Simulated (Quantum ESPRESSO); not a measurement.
## Carriers in Li3SI (invented, antiperovskite type)

Aim: where do the bands of Li3SI (invented, antiperovskite type) have their extrema, how heavy are electrons and holes, and what Seebeck coefficient follows?

Program: Quantum ESPRESSO 7.5. Level of theory: DFT LDA, scalar-relativistic, plane waves, PseudoDojo norm-conserving pseudopotentials. Results are calculated unless marked as measured.

### Step 1. Starting point

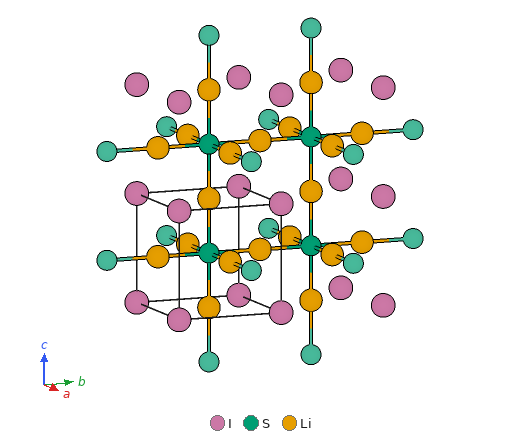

Start, viewed slightly off an axis; iodine pink, sulfur teal, lithium orange. 1×2×2 cells are drawn. Some periodic images of atoms are drawn too.

### Step 2. A first look on a coarse mesh

A cheap first run: it tells metal from semiconductor and sets the mesh and the occupations of what follows.

probe.in reads:

```
&CONTROL
  calculation = 'scf'
  prefix      = 'x'
  outdir      = './tmp'
  pseudo_dir  = './pseudo'
  tprnfor     = .true.
  tstress     = .true.
  verbosity   = 'high'
/
&SYSTEM
  ibrav       = 0
  nat         = 5
  ntyp        = 3
  ecutwfc     = 74.0
  occupations = 'smearing'
  smearing    = 'gaussian'
  degauss     = 0.01
/
&ELECTRONS
  conv_thr         = 1.0d-07
  mixing_beta      = 0.7
  electron_maxstep = 100
/
ATOMIC_SPECIES
 I     126.9045  I.upf
 S      32.0600  S.upf
 Li      6.9400  Li.upf
CELL_PARAMETERS angstrom
     5.200000000    0.000000000    0.000000000
     0.000000000    5.200000000    0.000000000
     0.000000000    0.000000000    5.200000000
ATOMIC_POSITIONS crystal
 I      0.000000000   0.000000000   0.000000000
 S      0.500000000   0.500000000   0.500000000
 Li     0.500000000   0.500000000   0.000000000
 Li     0.500000000   0.000000000   0.500000000
 Li     0.000000000   0.500000000   0.500000000
K_POINTS automatic
 4 4 4 0 0 0
```

Run with:

```bash
> OMP_NUM_THREADS=1 mpirun -n 4 pw.x -nk 4 -in probe.in > probe.out
```

Output:

```text
Program PWSCF v.7.5

     This program is part of the open-source Quantum ESPRESSO suite
     for quantum simulation of materials; please cite
         "P. Giannozzi et al., J. Phys.:Condens. Matter 21 395502 (2009);
         "P. Giannozzi et al., J. Phys.:Condens. Matter 29 465901 (2017);
         "P. Giannozzi et al., J. Chem. Phys. 152 154105 (2020);
     in publications or presentations arising from this work. More details at

     Message from routine setup:
     using ibrav=0 with symmetry is DISCOURAGED, use correct ibrav instead

     G-vector sticks info
     --------------------
     sticks:   dense  smooth     PW     G-vecs:    dense   smooth      PW
     Sum        2253    2253    657                81313    81313   12293

     Using Slab Decomposition

     bravais-lattice index     =            0
     lattice parameter (alat)  =       9.8266  a.u.
     unit-cell volume          =     948.8698 (a.u.)^3
     number of atoms/cell      =            5
     number of atomic types    =            3
     number of electrons       =        22.00
     number of Kohn-Sham states=           15
     kinetic-energy cutoff     =      74.0000  Ry
     charge density cutoff     =     296.0000  Ry
     scf convergence threshold =      1.0E-07
     mixing beta               =       0.7000
     number of iterations used =            8  plain     mixing
     Exchange-correlation= SLA  PW   NOGX NOGC
                           (   1   4   0   0   0   0   0)

     celldm(1)=   9.826576  celldm(2)=   0.000000  celldm(3)=   0.000000
     celldm(4)=   0.000000  celldm(5)=   0.000000  celldm(6)=   0.000000

     crystal axes: (cart. coord. in units of alat)
               a(1) = (   1.000000   0.000000   0.000000 )
               a(2) = (   0.000000   1.000000   0.000000 )
               a(3) = (   0.000000   0.000000   1.000000 )

     reciprocal axes: (cart. coord. in units 2 pi/alat)
               b(1) = (  1.000000  0.000000  0.000000 )
               b(2) = (  0.000000  1.000000  0.000000 )
               b(3) = (  0.000000  0.000000  1.000000 )

     PseudoPot. # 1 for I  read from file:
     ./pseudo/I.upf
     Pseudo is Norm-conserving + core correction, Zval =  7.0
     Using radial grid of 1182 points,  6 beta functions with:
                l(1) =   0
                l(2) =   0
                l(3) =   1
                l(4) =   1
                l(5) =   2
                l(6) =   2

     PseudoPot. # 2 for S  read from file:
     ./pseudo/S.upf
     Pseudo is Norm-conserving + core correction, Zval =  6.0
     Using radial grid of 1132 points,  6 beta functions with:
                l(1) =   0
                l(2) =   0
                l(3) =   1
                l(4) =   1
                l(5) =   2
                l(6) =   2

     PseudoPot. # 3 for Li read from file:
     ./pseudo/Li.upf
     Pseudo is Norm-conserving, Zval =  3.0
     Using radial grid of 1944 points,  4 beta functions with:
                l(1) =   0
                l(2) =   0
                l(3) =   1
                l(4) =   1

     atomic species   valence    mass     pseudopotential
     I                 7.00   126.90450     I ( 1.00)
     S                 6.00    32.06000     S ( 1.00)
     Li                3.00     6.94000     Li( 1.00)

     48 Sym. Ops., with inversion, found

                                    s                        frac. trans.

      isym =  1     identity

 cryst.   s( 1) = (     1          0          0      )
                  (     0          1          0      )
                  (     0          0          1      )

 cart.    s( 1) = (  1.0000000  0.0000000  0.0000000 )
                  (  0.0000000  1.0000000  0.0000000 )
                  (  0.0000000  0.0000000  1.0000000 )

      isym =  2     180 deg rotation - cart. axis [0,0,1]

 cryst.   s( 2) = (    -1          0          0      )
                  (     0         -1          0      )
                  (     0          0          1      )

 cart.    s( 2) = ( -1.0000000  0.0000000  0.0000000 )
                  (  0.0000000 -1.0000000  0.0000000 )
                  (  0.0000000  0.0000000  1.0000000 )

      isym =  3     180 deg rotation - cart. axis [0,1,0]

 cryst.   s( 3) = (    -1          0          0      )
                  (     0          1          0      )
                  (     0          0         -1      )

 cart.    s( 3) = ( -1.0000000  0.0000000  0.0000000 )
                  (  0.0000000  1.0000000  0.0000000 )
                  (  0.0000000  0.0000000 -1.0000000 )

      isym =  4     180 deg rotation - cart. axis [1,0,0]

 cryst.   s( 4) = (     1          0          0      )
                  (     0         -1          0      )
                  (     0          0         -1      )

 cart.    s( 4) = (  1.0000000  0.0000000  0.0000000 )
                  (  0.0000000 -1.0000000  0.0000000 )
                  (  0.0000000  0.0000000 -1.0000000 )

      isym =  5     180 deg rotation - cart. axis [1,1,0]

 cryst.   s( 5) = (     0          1          0      )
[...]
cart.    s( 5) = (  0.0000000  1.0000000  0.0000000 )
[...]
isym =  6     180 deg rotation - cart. axis [1,-1,0]

 cryst.   s( 6) = (     0         -1          0      )
[...]
cart.    s( 6) = (  0.0000000 -1.0000000  0.0000000 )
[...]
isym =  7      90 deg rotation - cart. axis [0,0,-1]

 cryst.   s( 7) = (     0         -1          0      )
[...]
cart.    s( 7) = (  0.0000000  1.0000000  0.0000000 )
[...]
isym =  8      90 deg rotation - cart. axis [0,0,1]

 cryst.   s( 8) = (     0          1          0      )
[...]
cart.    s( 8) = (  0.0000000 -1.0000000  0.0000000 )
[...]
isym =  9     180 deg rotation - cart. axis [1,0,1]

 cryst.   s( 9) = (     0          0          1      )
[...]
cart.    s( 9) = (  0.0000000  0.0000000  1.0000000 )
[...]
isym = 10     180 deg rotation - cart. axis [-1,0,1]

 cryst.   s(10) = (     0          0         -1      )
[...]
cart.    s(10) = (  0.0000000  0.0000000 -1.0000000 )
[...]
isym = 11      90 deg rotation - cart. axis [0,1,0]

 cryst.   s(11) = (     0          0         -1      )
[...]
cart.    s(11) = (  0.0000000  0.0000000  1.0000000 )
[...]
isym = 12      90 deg rotation - cart. axis [0,-1,0]

 cryst.   s(12) = (     0          0          1      )
[...]
-0.5881  -0.2503   0.0897   3.9540   5.2109   5.8995   6.1972

     occupation numbers
     1.0000   1.0000   1.0000   1.0000   1.0000   1.0000   1.0000   1.0000
     1.0000   1.0000   1.0000   0.0000   0.0000   0.0000   0.0000

          k = 0.0000 0.2500-0.5000 ( 10182 PWs)   bands (ev):

   -44.0839 -44.0834 -44.0829 -10.7703  -9.7273  -1.5942  -1.4386  -0.5580
    -0.5295  -0.1487  -0.0780   4.1601   4.9991   6.0191   6.6937

     occupation numbers
     1.0000   1.0000   1.0000   1.0000   1.0000   1.0000   1.0000   1.0000
     1.0000   1.0000   1.0000   0.0000   0.0000   0.0000   0.0000

          k = 0.0000-0.5000-0.5000 ( 10192 PWs)   bands (ev):

   -44.0834 -44.0834 -44.0834 -10.7544  -9.7304  -1.7697  -1.7697  -0.4974
    -0.4769   0.1813   0.1813   3.6144   4.4900   5.4838   7.2945

     occupation numbers
     1.0000   1.0000   1.0000   1.0000   1.0000   1.0000   1.0000   1.0000
     1.0000   1.0000   1.0000   0.0000   0.0000   0.0000   0.0000

          k = 0.2500 0.2500 0.2500 ( 10201 PWs)   bands (ev):

   -44.0841 -44.0831 -44.0831 -10.7739  -9.7215  -1.3213  -1.3213  -1.2543
    -0.2316  -0.1607  -0.1607   4.5457   5.2945   5.5892   5.5893

     occupation numbers
     1.0000   1.0000   1.0000   1.0000   1.0000   1.0000   1.0000   1.0000
     1.0000   1.0000   1.0000   0.0000   0.0000   0.0000   0.0000

          k = 0.2500 0.2500-0.5000 ( 10220 PWs)   bands (ev):

   -44.0838 -44.0834 -44.0831 -10.7547  -9.7313  -1.5804  -1.4100  -0.9581
    -0.5883  -0.0895   0.0036   4.5558   4.9545   5.4917   6.1372

     occupation numbers
     1.0000   1.0000   1.0000   1.0000   1.0000   1.0000   1.0000   1.0000
     1.0000   1.0000   1.0000   0.0000   0.0000   0.0000   0.0000

          k = 0.2500-0.5000-0.5000 ( 10188 PWs)   bands (ev):

   -44.0834 -44.0834 -44.0834 -10.7390  -9.7352  -1.5784  -1.5784  -0.9178
    -0.5409  -0.1427  -0.1427   4.6410   5.1364   5.5663   5.5663

     occupation numbers
     1.0000   1.0000   1.0000   1.0000   1.0000   1.0000   1.0000   1.0000
     1.0000   1.0000   1.0000   0.0000   0.0000   0.0000   0.0000

          k =-0.5000-0.5000-0.5000 ( 10144 PWs)   bands (ev):

   -44.0834 -44.0834 -44.0834 -10.7233  -9.7401  -1.2474  -1.2474  -1.2474
    -0.5996  -0.5996  -0.5996   5.8672   5.8672   5.8672   6.4224

     occupation numbers
     1.0000   1.0000   1.0000   1.0000   1.0000   1.0000   1.0000   1.0000
     1.0000   1.0000   1.0000   0.0000   0.0000   0.0000   0.0000

     the Fermi energy is     1.0212 ev

!    total energy              =     -91.23682709 Ry
     estimated scf accuracy    <          6.0E-10 Ry
     smearing contrib. (-TS)   =      -0.00000000 Ry
     internal energy E=F+TS    =     -91.23682709 Ry

     The total energy is F=E-TS. E is the sum of the following terms:
     one-electron contribution =     -34.99411445 Ry
     hartree contribution      =      18.34132385 Ry
     xc contribution           =     -23.66553634 Ry
     ewald contribution        =     -50.91850015 Ry

     convergence has been achieved in   8 iterations

     Forces acting on atoms (cartesian axes, Ry/au):

     atom    1 type  1   force =     0.00000000    0.00000000    0.00000000
     atom    2 type  2   force =     0.00000000    0.00000000    0.00000000
     atom    3 type  3   force =     0.00000000    0.00000000    0.00000000
     atom    4 type  3   force =     0.00000000    0.00000000    0.00000000
     atom    5 type  3   force =     0.00000000    0.00000000    0.00000000
     The non-local contrib.  to forces
     atom    1 type  1   force =     0.00000000    0.00000000    0.00000000
     atom    2 type  2   force =     0.00000000    0.00000000    0.00000000
     atom    3 type  3   force =     0.00000000    0.00000000    0.00000000
     atom    4 type  3   force =     0.00000000    0.00000000    0.00000000
     atom    5 type  3   force =     0.00000000    0.00000000    0.00000000
     The ionic contribution  to forces
     atom    1 type  1   force =    -0.00000000   -0.00000000   -0.00000000
     atom    2 type  2   force =     0.00000000    0.00000000    0.00000000
     atom    3 type  3   force =     0.00000000    0.00000000   -0.00000000
     atom    4 type  3   force =     0.00000000   -0.00000000    0.00000000
     atom    5 type  3   force =    -0.00000000    0.00000000    0.00000000
     The local contribution  to forces
     atom    1 type  1   force =     0.00000000    0.00000000    0.00000000
[...]
The core correction contribution to forces
[...]
The Hubbard contrib.    to forces
[...]
atom    3 type  3   force =     0.00000000    0.00000000    0.00000000
     atom    4 type  3   force =     0.00000000    0.00000000    0.00000000
     atom    5 type  3   force =     0.00000000    0.00000000    0.00000000
     The SCF correction term to forces
     atom    1 type  1   force =    -0.00000000   -0.00000000   -0.00000000
     atom    2 type  2   force =    -0.00000000    0.00000000    0.00000000
     atom    3 type  3   force =    -0.00000000    0.00000000   -0.00000000
     atom    4 type  3   force =    -0.00000000    0.00000000    0.00000000
     atom    5 type  3   force =    -0.00000000    0.00000000   -0.00000000

     Total force =     0.000000     Total SCF correction =     0.000000

     Computing stress (Cartesian axis) and pressure

          total   stress  (Ry/bohr**3)                   (kbar)     P=      -55.42
  -0.00037672   0.00000000   0.00000000          -55.42        0.00        0.00
   0.00000000  -0.00037672   0.00000000            0.00      -55.42        0.00
   0.00000000   0.00000000  -0.00037672            0.00        0.00      -55.42

     kinetic stress (kbar)   4578.03      0.00      0.00
                                0.00   4578.03      0.00
                                0.00      0.00   4578.03

     local   stress (kbar)  -1266.73     -0.00     -0.00
                               -0.00  -1266.73     -0.00
                               -0.00     -0.00  -1266.73

     nonloc. stress (kbar)   -655.56      0.00      0.00
                                0.00   -655.56      0.00
                                0.00      0.00   -655.56

     hartree stress (kbar)    947.83      0.00      0.00
                                0.00    947.83      0.00
                                0.00      0.00    947.83

     exc-cor stress (kbar)   -174.56      0.00      0.00
                                0.00   -174.56      0.00
                                0.00      0.00   -174.56

     corecor stress (kbar)   -853.09      0.00      0.00
                                0.00   -853.09      0.00
                                0.00      0.00   -853.09

     ewald   stress (kbar)  -2631.33      0.00      0.00
                                0.00  -2631.33      0.00
                                0.00      0.00  -2631.33

     hubbard stress (kbar)      0.00      0.00      0.00
                                0.00      0.00      0.00
                                0.00      0.00      0.00

     DFT-D   stress (kbar)      0.00      0.00      0.00
[...]
XDM     stress (kbar)      0.00      0.00      0.00
[...]
dft-nl  stress (kbar)      0.00      0.00      0.00
                                0.00      0.00      0.00
                                0.00      0.00      0.00

     TS-vdW  stress (kbar)      0.00      0.00      0.00
                                0.00      0.00      0.00
                                0.00      0.00      0.00

     MDB     stress (kbar)      0.00      0.00      0.00
                                0.00      0.00      0.00
                                0.00      0.00      0.00

     3D-RISM stress (kbar)      0.00      0.00      0.00
                                0.00      0.00      0.00
                                0.00      0.00      0.00

     Writing all to output data dir ./tmp/x.save/ :
     XML data file, charge density, pseudopotentials, collected wavefunctions

   JOB DONE.
```

Wall time 6.6 s (4 MPI ranks of Arm Neoverse V2, shared host); peak memory 0.12 GiB; 26 s of CPU time.

A gap read on the k-mesh alone can miss the band edges.

Numbers from this step:

```yaml
free_energy: -1241.3403 eV
energy_per_atom: -248.2681 eV
volume_per_atom: 28.12 Å³
pressure: -5.542 GPa
gap_on_the_ground_state_mesh: 2.677 eV
```

The cell starts stretched (-5.5 GPa), and the mesh shows a gap of 2.68 eV.

[end of part 1 of 6]

[Launcher and loader lines and one remark on files are left out of these logs.]

[Logs are printed without paths, hosts, clocks, repeated set-up lines and the standing remarks that a program may print on its own settings, such as how far it seeks lower states.]

[Hosts, paths, dates, database ids (printed as entryN), source tags and the programs' standing remarks are cut or masked in the printed files.]
